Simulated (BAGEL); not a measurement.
# RASCI/6-31G (density fitting with svp-jkfit, max holes 2, max particles 1, ras first 23, ras sizes (5, 5, 3)) run of CBrCl (SMILES Cl[C]Br)

Aim: the energy difference between two shapes of CBrCl at RASCI/6-31G (density fitting with svp-jkfit, max holes 2, max particles 1, ras first 23, ras sizes (5, 5, 3)), from 2 runs. 

Program for the calculation: BAGEL 1.2.2.

4 further runs of the same task are left out: 4 set aside as unsound or not needed.

## (1) Starting point

CBrCl has 3 atoms, charge 0, and is taken as a triplet. As SMILES, `Cl[C]Br`. The shape is that of a GFN2-xTB optimisation.

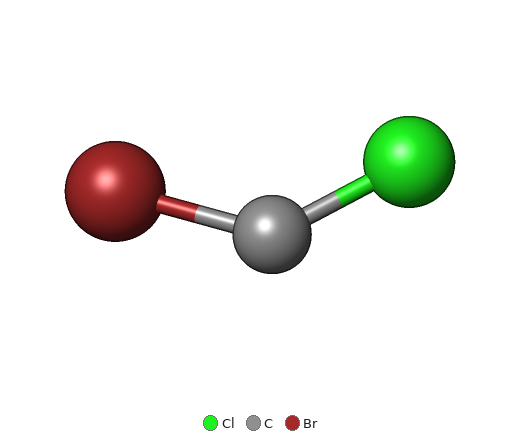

The structure, seen from a chosen angle (chlorine green, carbon grey, bromine red).

## (2) A single-point energy at RASCI/6-31G (density fitting with svp-jkfit, max holes 2, max particles 1, ras first 23, ras sizes (5, 5, 3))

File rasci.json:

```json
{ "bagel" : [

{
  "title" : "molecule",
  "basis" : "6-31g.json",
  "df_basis" : "svp-jkfit",
  "geometry" : [
    { "atom" : "Cl", "xyz" : [  1.59084704, -2.39454756,  0.61739242 ] },
    { "atom" : "C", "xyz" : [ -0.66066715, -0.51568736, -0.41685469 ] },
    { "atom" : "Br", "xyz" : [ -0.93017989,  2.91023492, -0.20053774 ] }
  ]
},
{ "title" : "hf" },
{ "title" : "ras", "nstate" : 3, "active" : [[23, 24, 25, 26, 27], [28, 29, 30, 31, 32], [33, 34, 35]], "max_holes" : 2, "max_particles" : 1, "nspin" : 2, "thresh" : 1.0e-7 }

]}
```

The basis set 6-31G is read from a file made from the Basis Set Exchange's data (not shown).

Launch:

```
$ BAGEL_NUM_THREADS=1 BAGEL rasci.json > rasci.out
```

What it wrote:

```text
* using 1 threads per process

  ===============================================================
  ===============================================================

  *** Geometry ***

  { "atom" : "Cl", "xyz" : [      1.590847,     -2.394548,      0.617392 ] },
  { "atom" : "C", "xyz" : [     -0.660667,     -0.515687,     -0.416855 ] },
  { "atom" : "Br", "xyz" : [     -0.930180,      2.910235,     -0.200538 ] },

  Number of auxiliary basis functions:      469

  Since a DF basis is specified, we compute 2- and 3-index integrals:
    o Being stored without compression. Storage requirement is 0.009 GB

  Number of basis functions:       49
  Number of electrons      :       58

    * METHOD: MOLECULE                             0.16

  *** RHF ***

  === Nuclear Repulsion ===
   194.1270640020

      * DIIS with orbital gradients will be used.

  === RHF iteration (6-31g.json) ===
      0      -3069.14042486          0.00995928           0.04
      1      -3069.17182920          0.00675057           0.03
      2      -3069.18619317          0.00138079           0.03
[... 10 lines of this table left out ...]
     13      -3069.19122918          0.00000001           0.03
    * SCF iteration converged.

    * Permanent dipole moment:
           (   -0.435074,    -0.325906,    -0.273059) a.u.

    * METHOD: HF                                   0.60
[... 189 lines left out ...]
     13  0 *   -3069.24138001     4.40e-08      0.06
     13  1 *   -3069.10278857     4.89e-08      0.00
     13  2 *   -3069.04319679     8.19e-08      0.00

     * ci vector   0, <S^2> = 2.0000, E =    -3069.24138001
       22222-2aa..-...    -0.9556811772
       22a22-22a..-...     0.1939897774
       2222a-22a..-...     0.0928992156
       a2222-22a..-...    -0.0871538850

     * ci vector   1, <S^2> = 2.0000, E =    -3069.10278857
       22222-2a.a.-...     0.9308339246
       222b2-2aaa.-...     0.1300443074
       22222-baaa.-...    -0.1174517530
       22a22-22.a.-...    -0.0858368030
       22222-aaba.-...     0.0844516044
       222a2-2aba.-...    -0.0747195349
       22ab2-22aa.-...    -0.0623937710
       22222-.a2a.-...     0.0587568372
       222.2-2a2a.-...     0.0544905239
       22222-aab.a-...    -0.0525733018

     * ci vector   2, <S^2> = 2.0000, E =    -3069.04319679
       22222-a2a..-...    -0.8865622575
       22222-abaa.-...    -0.2678800176
       22222-aaab.-...     0.2003838186
       2222b-a2aa.-...     0.0838631973
       22222-2a..a-...    -0.0708395221
       2222a-a2ab.-...     0.0689311777
       222a2-2ba.a-...    -0.0634602835
       2a222-a2ab.-...    -0.0632654849
       22222-baaa.-...    -0.0603009995
       22b22-a2aa.-...     0.0598806285
       22222-aba..-a..    -0.0562119011
       2b222-a2aa.-...    -0.0551606031
       22222-aaa..-b..     0.0545407905
       2a222-a2a.b-...     0.0539563536
       22222-2a.a.-...    -0.0521716346
       222a2-2aa.b-...     0.0506105350

    * METHOD: RAS                                  2.69

  ===============================================================
```

Run time: 3.6 s. Hardware: 1 thread of Arm Neoverse V2, shared host; peak memory 0.14 GiB.

The roots found:

| excited state | energy (eV) |
| --- | --- |
| 1 | 3.771 |
| 2 | 5.393 |

## (3) The distorted shape

File rasci.json:

```json
{ "bagel": [

{
  "title": "molecule",
  "basis": "6-31g.json",
  "df_basis": "svp-jkfit",
  "geometry": [
    { "atom": "Cl", "xyz": [  1.49350158, -2.61959694,  0.99828373 ] },
    { "atom": "C", "xyz": [ -0.45087543, -0.49511013, -0.52857529 ] },
    { "atom": "Br", "xyz": [ -0.99730107,  2.85354692, -0.19385944 ] }
  ]
},
{ "title": "hf" },
{ "title": "ras", "nstate": 3, "active": [[23, 24, 25, 26, 27], [28, 29, 30, 31, 32], [33, 34, 35]], "max_holes": 2, "max_particles": 1, "nspin": 2, "thresh": 1.0e-7 }

]}
```

The basis set 6-31G is read from a file made from the Basis Set Exchange's data (not shown).

Launch:

```
$ BAGEL_NUM_THREADS=1 BAGEL rasci.json > rasci.out
```

What it wrote:

```text
* using 1 threads per process

  ===============================================================
  ===============================================================

  *** Geometry ***

  { "atom" : "Cl", "xyz" : [      1.493502,     -2.619597,      0.998284 ] },
  { "atom" : "C", "xyz" : [     -0.450875,     -0.495110,     -0.528575 ] },
  { "atom" : "Br", "xyz" : [     -0.997301,      2.853547,     -0.193859 ] },

  Number of auxiliary basis functions:      469

  Since a DF basis is specified, we compute 2- and 3-index integrals:
    o Being stored without compression. Storage requirement is 0.009 GB

  Number of basis functions:       49
  Number of electrons      :       58

    * METHOD: MOLECULE                             0.16

  *** RHF ***

  === Nuclear Repulsion ===
   189.9446187820

      * DIIS with orbital gradients will be used.

  === RHF iteration (6-31g.json) ===
      0      -3069.13290990          0.01079769           0.04
      1      -3069.16573635          0.00771835           0.03
      2      -3069.18396396          0.00144315           0.03
[... 11 lines of this table left out ...]
     14      -3069.19007172          0.00000000           0.03
    * SCF iteration converged.

    * Permanent dipole moment:
           (   -0.207835,    -0.497515,    -0.364345) a.u.

    * METHOD: HF                                   0.64
[... 216 lines left out ...]
     16  0 *   -3069.24808795     3.30e-08      0.06
     16  1 *   -3069.12366287     6.33e-08      0.00
     16  2 *   -3069.05652089     5.96e-08      0.00

     * ci vector   0, <S^2> = 2.0000, E =    -3069.24808795
       22222-2aa..-...     0.9544446541
       22a22-22a..-...    -0.1927962672
       a2222-22a..-...     0.0943012627
       2222a-22a..-...     0.0845496376

     * ci vector   1, <S^2> = 2.0000, E =    -3069.12366287
       22222-2a.a.-...    -0.9294268114
       222b2-2aaa.-...    -0.1479584545
       22a22-22.a.-...     0.0902016601
       222a2-2aba.-...     0.0874743023
       22222-2a..a-...     0.0854417673
       22222-baaa.-...    -0.0768886386
       22ab2-22aa.-...     0.0675492718
       222.2-2a2a.-...    -0.0560580329
       22222-aab.a-...     0.0559878507
       22222-.a2a.-...    -0.0550599571
       22222-baa.a-...    -0.0523279588
       22222-aaba.-...     0.0509185815
       a2222-2a2..-...     0.0507352342

     * ci vector   2, <S^2> = 2.0000, E =    -3069.05652089
       22222-2.aa.-...    -0.8853678428
       2222a-22a..-...     0.2220924938
       22a22-22a..-...    -0.2125922034
       22.22-22aa.-...     0.1030130707
       2222a-2ba.a-...     0.0675637812
       22a22-2aba.-...     0.0670100559
       2222.-22aa.-...     0.0657253746
       2a222-2ba.a-...     0.0578540326
       2222b-2aa.a-...     0.0560176069
       a2b22-22aa.-...    -0.0552169214
       22b2a-22aa.-...    -0.0515524893

    * METHOD: RAS                                  3.05

  ===============================================================
```

It took 4.2 s on 1 thread of Arm Neoverse V2, shared host; peak memory 0.14 GiB.

The roots found:

| excited state | energy (eV) |
| --- | --- |
| 1 | 3.386 |
| 2 | 5.213 |

## (4) What came out

At RASCI/6-31G (density fitting with svp-jkfit, max holes 2, max particles 1, ras first 23, ras sizes (5, 5, 3)):

| quantity | value |
| --- | --- |
| first shape: energy of the lowest of 3 roots | -3069.24138 Eh |
| first shape: lowest excitation energy | 3.77 eV |
| distorted shape: energy of the lowest of 3 roots | -3069.24809 Eh |
| distorted shape: lowest excitation energy | 3.39 eV |
| energy change with the atoms displaced | -0.183 eV |

**Reading.** With the atoms displaced the energy falls by 0.18 eV (4.2 kcal/mol). The first shape isn't relaxed at this level, so the change isn't measured from a minimum.
